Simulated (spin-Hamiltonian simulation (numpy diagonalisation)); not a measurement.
# Simulated EPR of a carbon triplet

This powder spectrum is simulated, not measured: a spin Hamiltonian for a carbon centre with spin 1 with chosen parameters was diagonalised for many field directions at 9.8 GHz.

| parameter | value |
| --- | --- |
| electron spin S | 1 |
| g along x, y, z | 2.0034, 2.0039, 2.0041 |
| D, E (MHz) | 980, 98.0 |
| A(¹³C) along x, y, z (MHz) | 30.7, 30.7, 99.0 |
| isotopes | natural (1.1 % ¹³C) |
| microwave frequency (GHz) | 9.8 |
| line width, peak to peak (mT) | 3 |

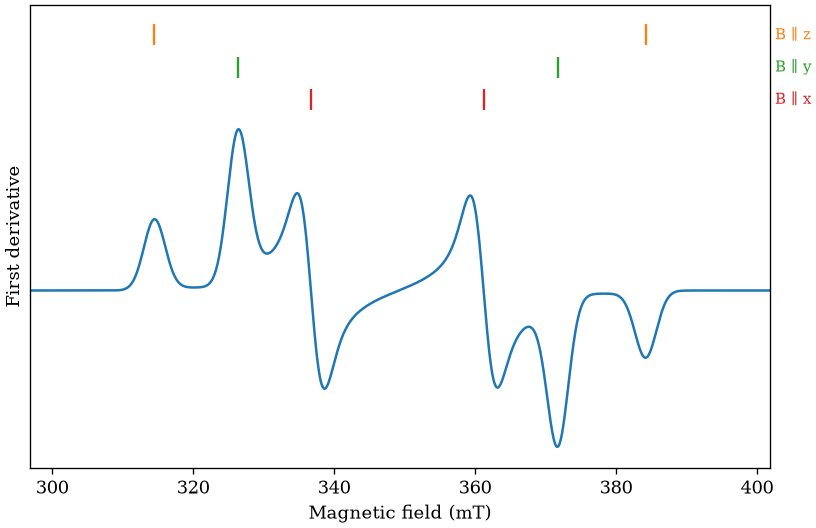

The marks above the curve show where single crystallites absorb with the field along the named axis, hyperfine splitting left out.

## Questions

1. How does the size of D show in the marks for a field along z?

## Answers

1. The two marks are 69.9 mT apart. Their step is 2|D|/(g μ_B), so |D| = 980 MHz.
